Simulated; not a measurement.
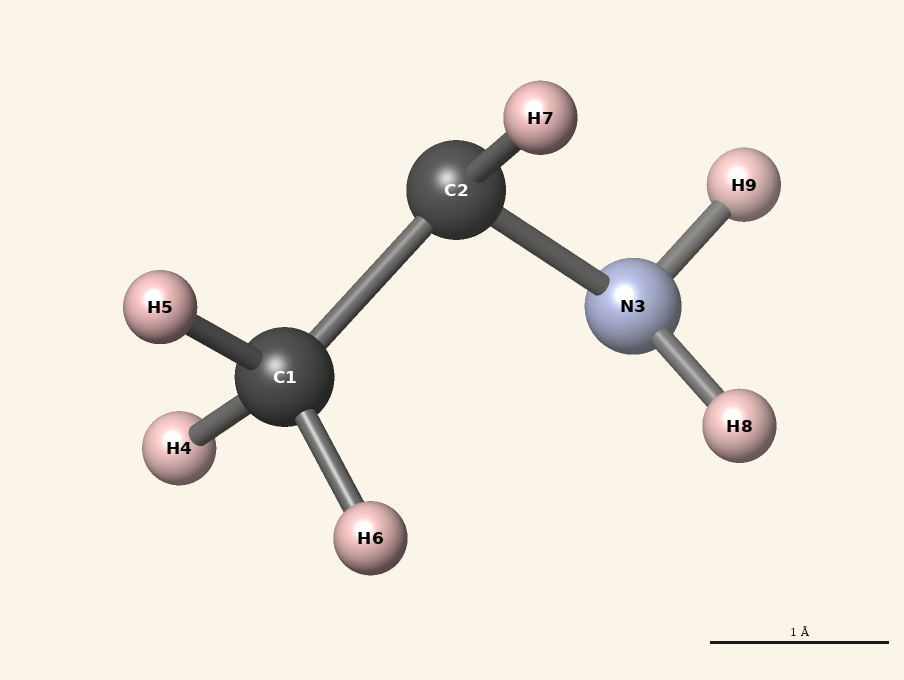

Atoms carry their numbers in the input. State: charge −1, singlet. Computed geometry: PBE0-D4/def2-TZVPD optimisation. No frequency run is at hand to confirm it as a minimum.

Estimate the angles C2–C1–H4, C2–C1–H5, C2–C1–H6, C1–C2–N3, C1–C2–H7, N3–C2–H7, C2–N3–H8, C2–N3–H9.

```
   angle  degrees
C2–C1–H4    112.4
C2–C1–H5    111.3
C2–C1–H6    114.4
C1–C2–N3    107.4
C1–C2–H7    106.7
N3–C2–H7    110.8
C2–N3–H8    113.1
C2–N3–H9    110.4
```

Time and hardware: the PBE0-D4/def2-TZVPD relaxation behind this (9 atoms in its input) needed 79 s (wall time) on 2 threads of Arm Neoverse V2. The host was shared with other jobs. The program was a development build.
